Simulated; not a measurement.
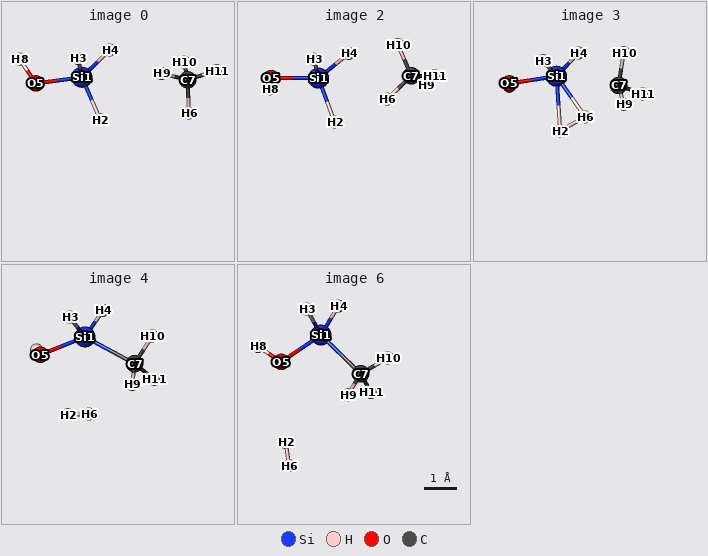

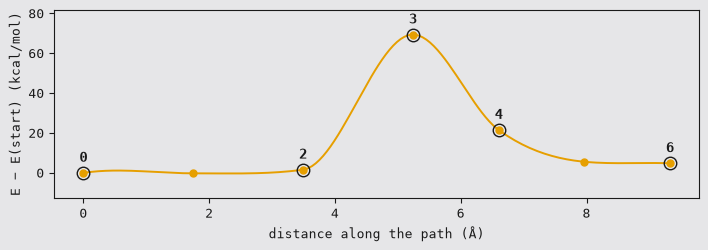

A search for the minimum-energy path of CH8OSi, made up of SiH$_{4}$O and CH4 by the nudged elastic band. Images are numbered from 0 (start) to 6 (end). A ball-and-stick model, seen at a tilt.

Level of theory: RKS PBE0-D4/def2-SVP. Run with 5 movable images; climbing image.

Q: Describe the mechanism and the energy profile.

A: Breaking: H6–C7 (1.09 → 1.53 at the top → 3.94 Å), Si1–H2 (1.48 → 1.75 at the top → 3.69 Å). Forming: H2–H6 (3.11 → 0.98 at the top → 0.75 Å), Si1–C7 (3.74 → 2.17 at the top → 1.85 Å). Forward barrier 69.4 kcal/mol, backward barrier 64.6 kcal/mol, with image 3 at the top; the reaction energy is +4.8 kcal/mol. Image 1 lies below both ends, at −0.2 kcal/mol, so an end isn't at the bottom of its valley. The band converged in 38 iterations. The largest component of the band force went from 4.1 to 0.049 eV/Å. The climbing image converged on the top of the path. The largest force component is 0.46 eV/Å at the start and 0.51 eV/Å at the end; unless such forces sit on atoms held in place, that end is no minimum, and the barrier measured from it can be far off.

Limits of the set-up: the start holds two separate molecules, 2.8 Å apart at their closest, whose relative position is a soft coordinate.

Cost: 2.3 min on 4 threads of Arm Neoverse V2, on a shared host.
